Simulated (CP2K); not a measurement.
# SiNH4ClO (SMILES N[SiH](O)Cl) at PBE/DZVP-MOLOPT-SR-GTH (core potential)

Aim: the vertical ionisation energy of SiNH4ClO at PBE/DZVP-MOLOPT-SR-GTH (core potential), from 2 runs. 

Program for the calculation: CP2K 2026.2.

## (1) The system as given

The species is SiNH4ClO (8 atoms), meant as a singlet with charge 0. As SMILES, `N[SiH](O)Cl`. Geometry: relaxed at PBE0-D4/def2-TZVP. This is one conformer, not always the lowest.

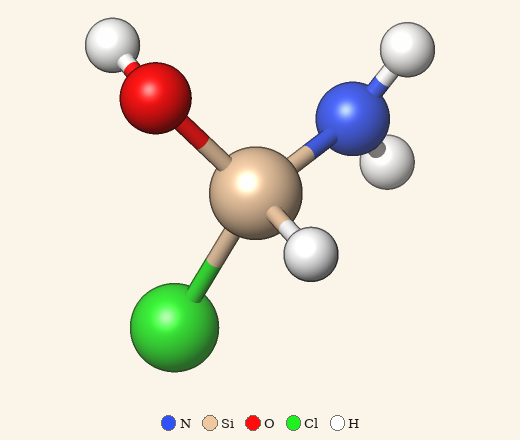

The structure, seen from a chosen angle (nitrogen blue, silicon light orange, oxygen red, chlorine green, hydrogen white).

## (2) The energy at PBE/DZVP-MOLOPT-SR-GTH (core potential)

run.inp reads:

```
&global
   project_name run
   run_type ENERGY
   print_level MEDIUM
&end global

&force_eval
   method QUICKSTEP
   &dft
      basis_set_file_name BASIS_MOLOPT
      potential_file_name GTH_POTENTIALS
      &qs
         method GPW
         eps_default 1.0E-10
      &end qs
      &mgrid
         cutoff 400
         rel_cutoff 50
         ngrids 4
      &end mgrid
      &poisson
         periodic NONE
         poisson_solver MULTIPOLE
      &end poisson
      &scf
         scf_guess ATOMIC
         eps_scf 1.0E-06
         max_scf 150
         added_mos 10
         &diagonalization
            algorithm STANDARD
         &end diagonalization
         &mixing
            method BROYDEN_MIXING
            alpha 0.2
            nbuffer 4
         &end mixing
      &end scf
      &xc
         &xc_functional PBE
         &end xc_functional
      &end xc
      &print
         &moments
            periodic F
            reference COM
            max_moment 1
         &end moments
         &mo ON
            energies T
            occupation_numbers T
            ndigits 6
            &each
               qs_scf 0
            &end each
            add_last NUMERIC
         &end mo
         &hirshfeld OFF
         &end hirshfeld
      &end print
   &end dft
   &subsys
      &cell
         abc 10.1 10.4 10.3
         periodic NONE
      &end cell
      &coord
         UNIT bohr
         N     -1.4169166     1.6735415    -0.5461309
         Si     0.9909724    -0.4274560    -0.2178854
         O      1.0418060    -1.6276211     2.6208612
         Cl     0.3271116    -3.1021744    -2.9610119
         H     -2.3001746     1.8859467    -2.2160818
         H     -1.5248200     3.2359670     0.5347925
         H      3.5842435     0.5238321    -0.5831695
         H     -0.5281785    -2.2699390     3.2629901
      &end coord
      &topology
         &center_coordinates
         &end center_coordinates
      &end topology
      &kind N
         basis_set DZVP-MOLOPT-SR-GTH-q5
         potential GTH-PBE-q5
      &end kind
      &kind Si
         basis_set DZVP-MOLOPT-SR-GTH-q4
         potential GTH-PBE-q4
      &end kind
      &kind O
         basis_set DZVP-MOLOPT-SR-GTH-q6
         potential GTH-PBE-q6
      &end kind
      &kind Cl
         basis_set DZVP-MOLOPT-SR-GTH-q7
         potential GTH-PBE-q7
      &end kind
      &kind H
         basis_set DZVP-MOLOPT-SR-GTH-q1
         potential GTH-PBE-q1
      &end kind
   &end subsys
&end force_eval
```

The run is started by

```sh
OMP_NUM_THREADS=1 cp2k.psmp -i run.inp > run.out 2>&1
```

Standard output:

```text
CP2K| version string:                                       CP2K version 2026.2
[...]
 GLOBAL| Method name                                                        CP2K
[...]
 GLOBAL| Run type                                                         ENERGY
[...]
 DFT| Spin restricted Kohn-Sham (RKS) calculation                            RKS
 DFT| Multiplicity                                                             1
[...]
 DFT| Charge                                                                   0
[...]
 FUNCTIONAL| PBE:
 QS| Method:                                                                 GPW
[...]
 QS| Density cutoff [a.u.]:                                                200.0
[...]
 QS| Relative density cutoff [a.u.]:                                        25.0
[...]
                             - Atoms:                                          8
[...]
                             - Spherical basis functions:                     72
[...]
 Number of electrons:                                                         26
[...]
     1 NoMix/Diag. 0.20E+00    1.0     1.24360576       -46.8633142492 -4.69E+01
[...]
    27 Broy./Diag. 0.20E+00    1.1     0.00000051       -47.3693836779 -7.70E-06
  *** SCF run converged in    27 steps ***
[...]
  Overlap energy of the core charge distribution:               0.00000028171526
  Self energy of the core charge distribution:               -115.99048197972878
  Core Hamiltonian energy:                                     31.46881714016752
  Hartree energy:                                              48.85814357309706
  Exchange-correlation energy:                                -11.70586269314694
  Total energy:                                               -47.36938367789589
[...]
                     Mulliken Population Analysis
 #  Atom  Element  Kind  Atomic population                           Net charge
       1     N        1          5.244465                             -0.244465
       2     Si       2          3.677373                              0.322627
       3     O        3          6.354924                             -0.354924
       4     Cl       4          7.166785                             -0.166785
       5     H        5          0.884616                              0.115384
       6     H        5          0.889323                              0.110677
       7     H        5          0.938299                              0.061701
       8     H        5          0.844214                              0.155786
 # Total charge                             26.000000                 -0.000000
[...]
  Dipole moment [Debye]
    X= -0.1634054E+01 Y=  0.1742872E+01 Z=  0.4828143E+00  Total=      2.4373853
 ENERGY| Total FORCE_EVAL ( QS ) energy [hartree]            -47.369383677895890
[...]
```

Run time: 31 s. Hardware: 1 thread of Arm Neoverse V2, shared host; peak memory 1.2 GiB.

## (3) The doublet cation, same level

mol.inp reads:

```
&GLOBAL
  PROJECT_NAME mol
  RUN_TYPE ENERGY
  PRINT_LEVEL MEDIUM
&END GLOBAL

&FORCE_EVAL
  METHOD QS
  &DFT
    BASIS_SET_FILE_NAME BASIS_MOLOPT
    POTENTIAL_FILE_NAME GTH_POTENTIALS
    CHARGE 1
    MULTIPLICITY 2
    LSD T
    &QS
      METHOD GPW
      EPS_DEFAULT 1.0E-10
    &END QS
    &MGRID
      CUTOFF 400
      REL_CUTOFF 50
      NGRIDS 4
    &END MGRID
    &POISSON
      PERIODIC NONE
      POISSON_SOLVER MULTIPOLE
    &END POISSON
    &SCF
      SCF_GUESS ATOMIC
      EPS_SCF 1.0E-06
      MAX_SCF 50
      &OT
        MINIMIZER DIIS
        PRECONDITIONER FULL_ALL
      &END OT
      &OUTER_SCF
        EPS_SCF 1.0E-06
        MAX_SCF 10
      &END OUTER_SCF
    &END SCF
    &XC
      &XC_FUNCTIONAL PBE
      &END XC_FUNCTIONAL
    &END XC
    &PRINT
      &MOMENTS
        PERIODIC F
        REFERENCE COM
        MAX_MOMENT 1
      &END MOMENTS
      &MO_CUBES
        NLUMO 5
        NHOMO -1
        WRITE_CUBE F
      &END MO_CUBES
      &HIRSHFELD OFF
      &END HIRSHFELD
    &END PRINT
  &END DFT
  &SUBSYS
    &CELL
      ABC 10.1 10.4 10.3
      PERIODIC NONE
    &END CELL
    &COORD
      SCALED T
      N    0.39212376   0.58175000   0.46418447
      Si   0.51828218   0.47484615   0.48104854
      O    0.52094554   0.41377885   0.62689320
      Cl   0.48350000   0.33875000   0.34011650
      H    0.34584653   0.59255769   0.37838835
      H    0.38647030   0.66125000   0.51971845
      H    0.65415347   0.52325000   0.46228155
      H    0.43868812   0.38109615   0.65988350
    &END COORD
    &KIND N
      BASIS_SET DZVP-MOLOPT-SR-GTH-q5
      POTENTIAL GTH-PBE-q5
    &END KIND
    &KIND Si
      BASIS_SET DZVP-MOLOPT-SR-GTH-q4
      POTENTIAL GTH-PBE-q4
    &END KIND
    &KIND O
      BASIS_SET DZVP-MOLOPT-SR-GTH-q6
      POTENTIAL GTH-PBE-q6
    &END KIND
    &KIND Cl
      BASIS_SET DZVP-MOLOPT-SR-GTH-q7
      POTENTIAL GTH-PBE-q7
    &END KIND
    &KIND H
      BASIS_SET DZVP-MOLOPT-SR-GTH-q1
      POTENTIAL GTH-PBE-q1
    &END KIND
  &END SUBSYS
&END FORCE_EVAL
```

The run is started by

```sh
OMP_NUM_THREADS=1 cp2k.psmp -i mol.inp -o mol.out
```

Standard output (excerpt; [...] marks lines left out):

```text
CP2K| version string:                                       CP2K version 2026.2
[...]
 GLOBAL| Method name                                                        CP2K
[...]
 GLOBAL| Run type                                                         ENERGY
[...]
 DFT| Spin unrestricted (spin-polarized) Kohn-Sham calculation               UKS
 DFT| Multiplicity                                                             2
[...]
 DFT| Charge                                                                   1
[...]
 FUNCTIONAL| PBE:
 QS| Method:                                                                 GPW
[...]
 QS| Density cutoff [a.u.]:                                                200.0
[...]
 QS| Relative density cutoff [a.u.]:                                        25.0
[...]
                             - Atoms:                                          8
[...]
                             - Spherical basis functions:                     72
[...]
 Number of electrons:                                                         13
[...]
     1 OT DIIS     0.15E+00    1.6     0.12389612       -43.9189512234 -4.39E+01
[...]
    37 OT DIIS     0.15E+00    1.8     0.00000082       -47.0035541775 -1.69E-09
  *** SCF run converged in    37 steps ***
[...]
  Overlap energy of the core charge distribution:               0.00000028171493
  Self energy of the core charge distribution:               -115.99048197972878
  Core Hamiltonian energy:                                     31.14831343510906
  Hartree energy:                                              49.20222427156529
  Exchange-correlation energy:                                -11.36361018619476
  Total energy:                                               -47.00355417753426
[...]
                     Mulliken Population Analysis
 #  Atom  Element  Kind  Atomic population (alpha,beta) Net charge  Spin moment
       1     N        1         2.769359     2.155644     0.074997     0.613716
       2     Si       2         1.769353     1.786998     0.443649    -0.017645
       3     O        3         3.186329     3.051507    -0.237836     0.134822
       4     Cl       4         3.561728     3.358135     0.080137     0.203593
[...]
  Dipole moment [Debye]
    X= -0.2709297E+01 Y=  0.4491321E+01 Z=  0.7766039E+00  Total=      5.3023930
[...]
 HOMO - LUMO gap [eV] :    0.230972
 ENERGY| Total FORCE_EVAL ( QS ) energy [hartree]            -47.003554177534255
[...]
```

Run time: 2.6 min. Hardware: 1 thread of Arm Neoverse V2, shared host; peak memory 1 GiB.

## (4) Summary of results

At PBE/DZVP-MOLOPT-SR-GTH (core potential):

```
                                          quantity         value
                    singlet SiNH4ClO: total energy  -47.36938 Eh
                   singlet SiNH4ClO: dipole moment        2.44 D
                     singlet SiNH4ClO: HOMO energy      -6.54 eV
                     singlet SiNH4ClO: LUMO energy       0.43 eV
                   singlet SiNH4ClO: HOMO–LUMO gap       6.97 eV
                      doublet cation: total energy  -47.00355 Eh
doublet cation: HOMO energy (highest over α and β)     -13.37 eV
 doublet cation: LUMO energy (lowest over α and β)     -13.14 eV
                              doublet cation: ⟨S²⟩         0.754
vertical ionisation energy (to the doublet cation)      9.955 eV
```

Removing an electron at fixed nuclei costs 9.95 eV (230 kcal/mol). The negative HOMO energy of the first species, 6.54 eV, lies 3.41 eV below that difference.
